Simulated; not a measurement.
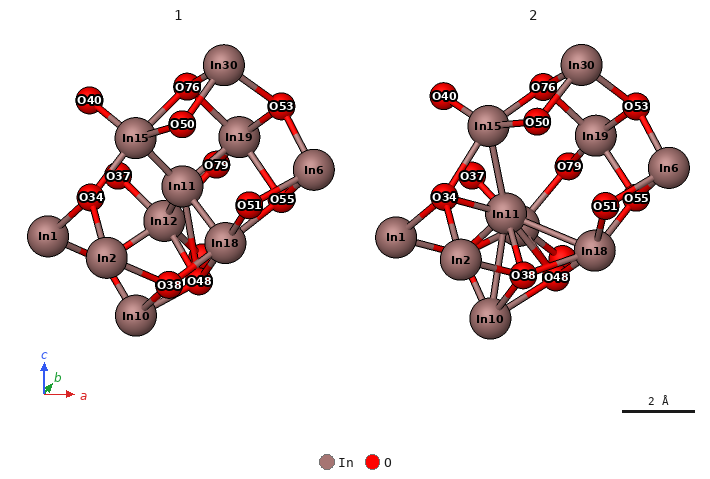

Two geometries of a defect cell of composition In₃₃O₄₇ (cell charge +1), drawn at one scale. One is the start of a relaxation, the other its converged end. The picture is a ball-and-stick view of the atoms within 4.2 Å of the atom that moves most (axes of the cell of the calculation (origin shifted)), seen slightly off an axis.

These are results of an electronic-structure code, DFT, PBEsol, PAW, plane waves, not measurements. Settings: plane-wave cutoff 420 eV; k-point mesh 1 × 1 × 1; mesh shifted by (0.25, 0.25, 0.25); no spin polarisation; atoms relaxed in a fixed cell; force threshold 0.03 eV/Å; at most 80 steps.

> Which one is relaxed?

Structure 2 is the relaxed one. Over 11 geometry steps the energy falls by 9.990 eV per cell of the calculation. Largest force component: 7.8 eV/Å at the start, 0.017 eV/Å at the end. The largest move is that of an In atom, 1.22 Å along [−1 −1 −1]. By element the largest moves are In 1.22 Å, O 0.32 Å. The cell stays as it was. Near-neighbour distances that change, for instance: In–In 2.219 → 3.492 Å, In–O 3.333 → 2.221 Å, In–O 3.322 → 2.251 Å, In–O 3.000 → 2.121 Å. Among the angles between lasting bonds that change: O–In–O 166.8° → 141.4°, O–In–O 109.4° → 130.2°, In–In–O 80.6° → 60.9°.

Limits of the set-up: the cell is charged, on a uniform background, and energies carry no finite-size correction.

The PBEsol relaxation behind this (80 atoms in its input) took 16 s of wall time on one NVIDIA GB300 GPU, with 8 threads of Arm Neoverse V2. Launch command: `dft run in.yaml --threads 8 --pin off --max-ram 118750MiB --runs-dir r --events-out ev --progress --plain --backend cuda --devices 0,`. The host was shared with other jobs. The program was a development build.
